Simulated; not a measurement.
**C₃H₁₀BNSi: density, localisation and related maps**

```xyz
16

B    -0.7646   -1.0451   -0.6417
C    -0.0820    0.1281    0.1109
C     1.2839    0.3101   -0.0622
Si    2.4567   -0.6906   -1.1217
N    -0.8091    0.9642    0.9309
C    -2.2285    0.8529    1.2097
H    -0.0872   -1.7473   -1.3483
H    -1.9420   -1.2868   -0.5515
H     1.7563    1.1470    0.4835
H     2.1406   -0.6664   -2.5912
H     3.8145   -0.0660   -0.9529
H     2.5830   -2.1332   -0.7176
H    -0.3008    1.7041    1.4113
H    -2.8431    0.9551    0.2956
H    -2.4895   -0.1101    1.6880
H    -2.5111    1.6611    1.9015
```

All numbers below come from an electronic-structure code, RKS PBE/6-31G*.

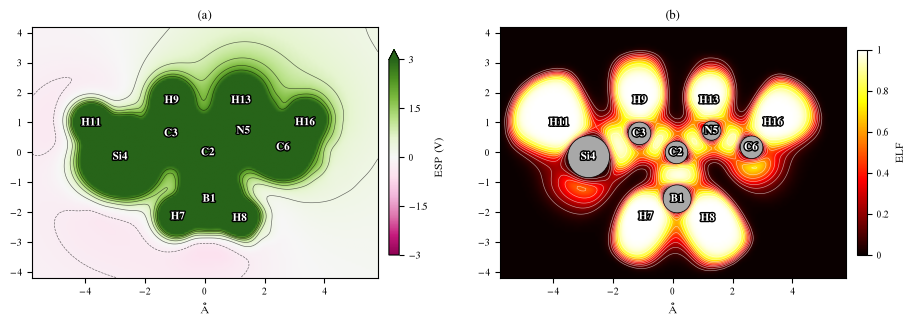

Figure 1. (a) electrostatic potential; (b) ELF on the plane of atoms C2, C3 and H9. Grey discs cover the atomic cores in the ELF map.

### Interpret the plot.

The section cuts through B, C, Si, N and H sites.
C–N (1.38 Å): the ELF peaks at about 0.90 between the atoms: a covalent bond.
C–C (1.39 Å): the ELF peaks at about 0.95 between the atoms; localised, covalent bonding.
C–B (1.55 Å): the ELF peaks at about 1 between the atoms; localised, covalent bonding.
C–Si (1.87 Å): the ELF peaks at about 0.95 between the atoms, as expected for a shared electron pair.
N–H (1.02 Å): the ELF climbs to about 1 towards the hydrogen, as it does in any bond to H (a covalent bond by its length).
In this plane, outside the dense part of the molecule, the potential is most negative (−0.5 V) near H8.

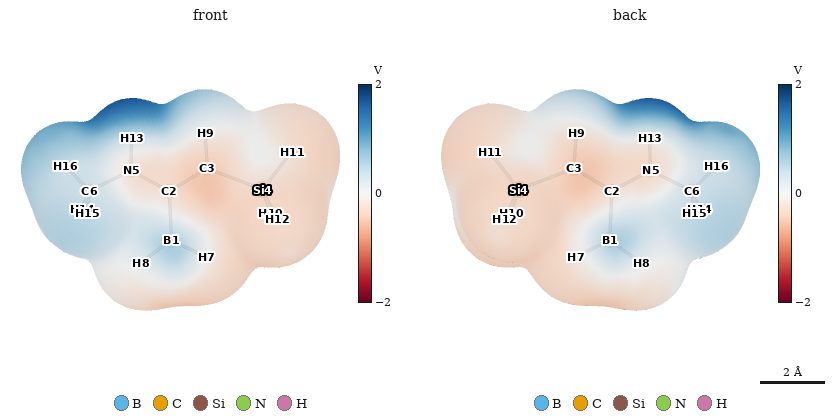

Figure 2. The molecular electrostatic potential painted on the density surface at 0.001 e/bohr³, seen from the front and from behind; red is negative and blue positive.

### Where is the surface potential most negative and most positive?

The most negative region (about −0.5 V) lies over the π face of C2 and C3, the most positive (about +1.7 V) over H13.

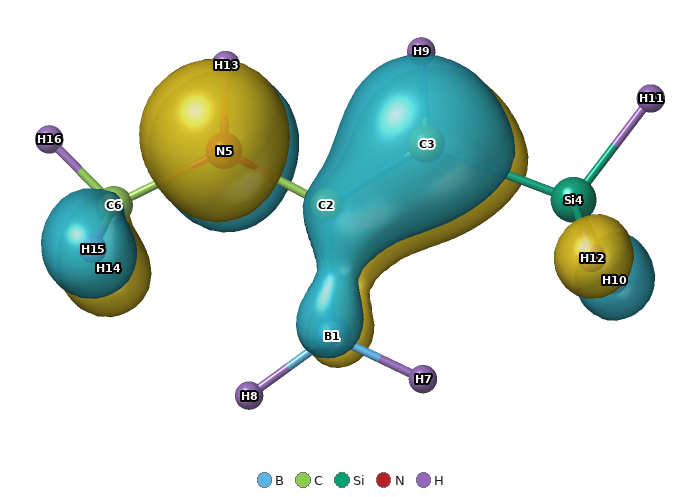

Figure 3. One frontier orbital at ±0.1 Å⁻³ᐟ² (yellow and cyan are the two phases), seen at an oblique angle.

### Which orbital is it: HOMO or LUMO?

The HOMO, at −4.74 eV. By Hirshfeld shares it lies mainly on N5 (about 35 %), C3 (about 25 %) and C2 (about 10 %).

Timing: the PBE/6-31G* relaxation behind this (16 atoms in its input) took 26 s of wall time on 2 threads of Arm Neoverse V2, with a peak memory of 0.16 GiB. Command: `dft run input.yaml --threads 2 --pin off --max-ram 3072MiB --backend cpu --events-out ev --progress --plain --runs-dir out`. The host was shared, and the program was a development build.
